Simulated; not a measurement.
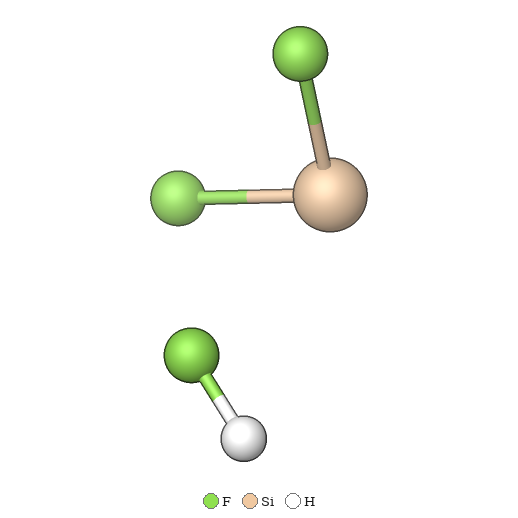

The picture shows a molecular structure as a ball-and-stick model. Every bond is drawn as one stick, whatever its order.

Computed geometry: PBE0-D4/def2-TZVP optimisation. No frequency run is at hand to confirm it as a minimum.

### Which formula does it have?

F₃HSi, 5 atoms: 3 fluorine, 1 hydrogen and 1 silicon. Judged by distances it falls into 2 fragments: SiF2, HF.

### What is the point group of this geometry?

Cs.

Cost: the PBE0-D4/def2-TZVP run behind this (5 atoms in its input) needed 16 s on 2 threads of Arm Neoverse V2. The host was shared, so the time is rough. The program was a development build.
